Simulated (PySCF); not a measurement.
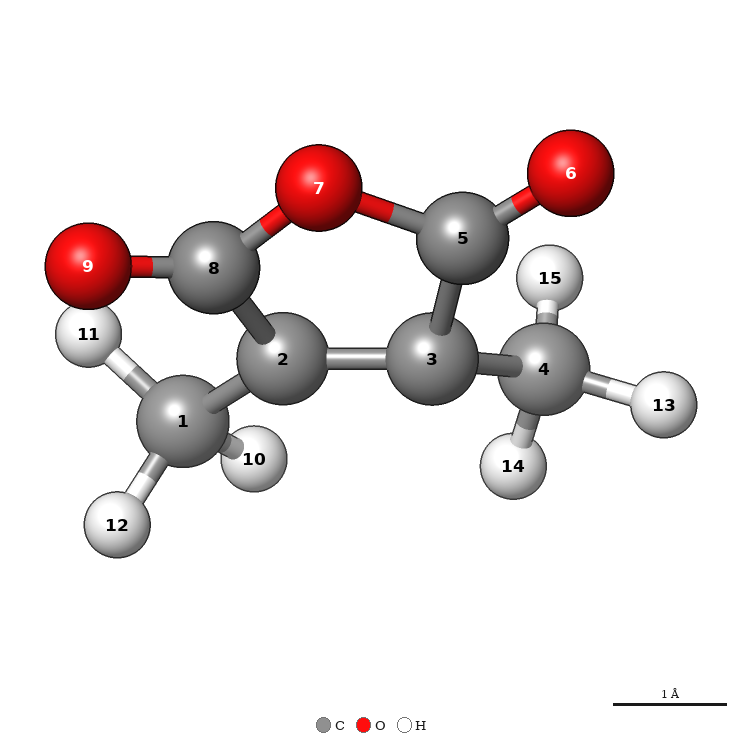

Numbered structure. Geometry: a frame of a GFN2-xTB molecular-dynamics simulation, not a minimum.

Which atoms are bonded, and how long are the bonds?

```tsv
bond	length (Å)	order
C1–C2	1.438	single
C1–H10	1.066	single
C1–H11	1.159	single
C1–H12	1.128	single
C2–C3	1.343	double
C2–C8	1.569	single
C3–C4	1.540	single
C3–C5	1.561	single
C4–H13	1.151	single
C4–H14	1.114	single
C4–H15	0.945	single
C5–O6	1.186	double
C5–O7	1.407	single
O7–C8	1.260	single
C8–O9	1.175	double
```

The PBE0/pcSseg-1 NMR shielding run behind this (15 atoms in its input) needed 66 s on one thread (processor not recorded).
